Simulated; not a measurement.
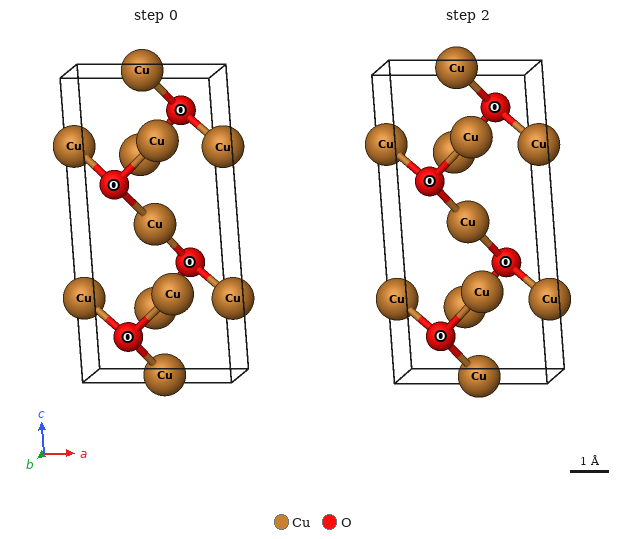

The structure of crystalline Cu$_{3}$O$_{2}$ (a generated structure, set up in P1) (coarse preliminary run) before (left) and after (right) a relaxation, at one scale.

A ball-and-stick model of the cell of the calculation, seen from a free direction.

All numbers below come from DFT PBE, scalar-relativistic, plane waves, PAW.

Input file:
```yaml
crystal:
  lattice:
    - [-2.8777969503, -1.6499195456, -2.0959124357]
    - [0.0124501613, 3.3682414396, -2.1659308027]
    - [5.8935189609, -3.3507177461, -4.3381509907]
  atoms:
    - { symbol: Cu, position: [0.9995021389, 0.4943109944, 0.752455934] }
    - { symbol: Cu, position: [-0.0096234136, 0.4883660916, 0.2538114883] }
    - { symbol: Cu, position: [0.4961079814, 0.5102778595, 1.0033296287] }
    - { symbol: Cu, position: [0.5080291782, 0.5289579095, 0.4987371266] }
    - { symbol: Cu, position: [0.5029574302, 1.0095496234, 0.7491695895] }
    - { symbol: Cu, position: [0.5264349428, 0.992438435, 0.2447197256] }
    - { symbol: O, position: [0.7676172247, 0.7604620271, 0.8837214103] }
    - { symbol: O, position: [0.7548396515, 0.7598584924, 0.3844710318] }
    - { symbol: O, position: [0.2165566449, 0.2133204408, 0.6141363241] }
    - { symbol: O, position: [0.237578221, 0.2424581263, 0.1154477413] }
basis:
  ecutwfc: 420
kpoints:
  mp_grid: { grid: [6, 6, 4] }
hamiltonian:
  xc: pbe
scf:
  occupations: { method: gaussian, width: 0.2 }
  lower_state_search: "off"
output:
  forces: true
  stress: true
  eigenvalues: true
relax:
  adjacent_minimum: "off"
  f_tol: 0.025
  max_steps: 60
  cell: { stress_tol: 0.25 }
```

Launched with:
```bash
dft run input.yaml --threads 1 --pin off --max-ram 2560MiB --backend cpu --events-out ev --progress --plain --runs-dir out
```

Describe what moved and what it gained.

The run was cut off at its time limit before the relaxation converged, so the last structure is only a point on the way. Over 2 geometry steps the energy falls by 61.1 meV per atom. Largest force component: 4 eV/Å at the start, 0.092 eV/Å at the end. The pressure goes from 7.71 to −0.17 GPa. The largest move relative to the cell is that of O9, 0.13 Å roughly along [3 3 1]. By element the largest moves are O 0.13 Å, Cu 0.12 Å. The drawn cell changes as follows: a 3.924 → 4.026 Å (+2.6 %), b 4.005 → 4.065 Å (+1.5 %), c 8.049 → 8.154 Å (+1.3 %), α 93.2° → 93.9°, β 94.2° → 94.1°, γ 93.8° → 93.7°; the volume changes by +5.4 %. Near-neighbour distances that change, for instance: Cu4–O8 1.657 → 1.820 Å, Cu2–Cu6 2.597 → 2.756 Å, Cu4–O9 1.966 → 1.822 Å, Cu6–O8 1.737 → 1.827 Å. Bond angles that change, for instance: O8–Cu6–O10 172.4° → 179.9°, Cu1–O9–Cu4 102.4° → 108.8°, O8–Cu4–O9 173.4° → 179.7°. The space group stays P1 (No. 1). The run took 6.8 min on 1 thread of Arm Neoverse V2, on a shared host, peak memory 0.77 GiB.
